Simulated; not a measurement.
# States layer by layer in CrI₃ monolayer

The density of states of CrI₃ monolayer, projected onto the atoms of each layer (PBE-D3(BJ), 12 × 12 k-points in the plane). Symbols along the top name the layers, the dashed line is the valence edge. The brightest or darkest 1 % of values share one colour.

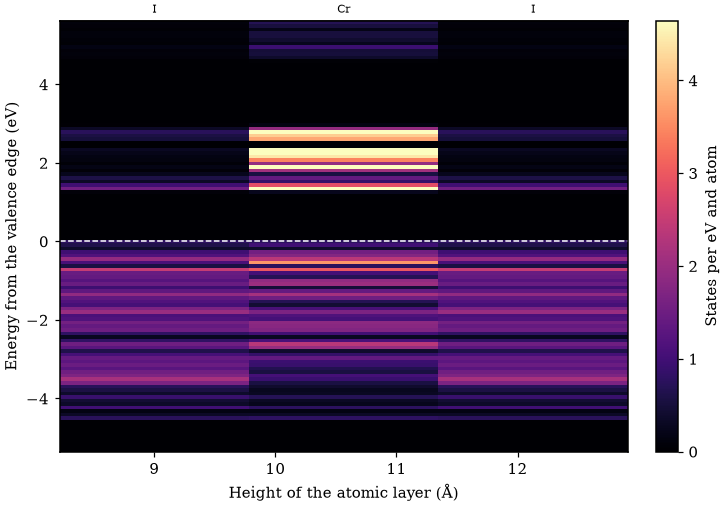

On this mesh of k-points the gap is 1.28 eV, and no layer has states in it. In the top 1 eV of the valence band the Cr layer at 10.6 Å has the most states per atom (1.57 per eV), in the lowest 1 eV of the conduction band the Cr layer at 10.6 Å (2.74). Spin–orbit coupling is left out.

Unless a measurement is named, the values are calculated.

Measured cost: 2.7 min on 4 threads of Intel Xeon Platinum 8259CL at 2.50GHz (Skylake/Cascade Lake), shared host (SCF, bands and DOS, PBE-D3(BJ), spin-polarised, CrI3, 8 atoms, k-mesh 12×12×1, cutoff 420 eV).
